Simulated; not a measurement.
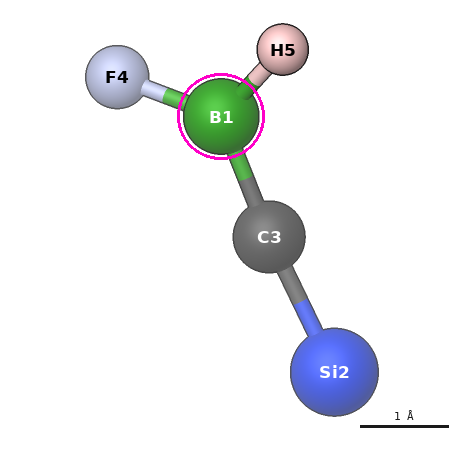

Orthographic view. Depth is shown by fading: the farther an atom, the more it takes the colour of the background. The species is neutral and a spin doublet. The computed structure is the end point of a PBE-D4/def2-SVP optimisation. No frequency run is at hand to confirm it as a minimum.

Which atoms are bonded to the circled atom?

The circled atom is B1; it is bonded to C3, F4, H5.

Which atom is nearest the viewer?

H5, 0.8 Å in front of the mean position.

Which two atoms are farthest apart in space?

Si2 and F4, 4.18 Å.

The run behind this (5 atoms in its input) needed 28 s on 2 threads of Intel Xeon at 2.6 GHz. The host was shared with other jobs. The program was a development build.
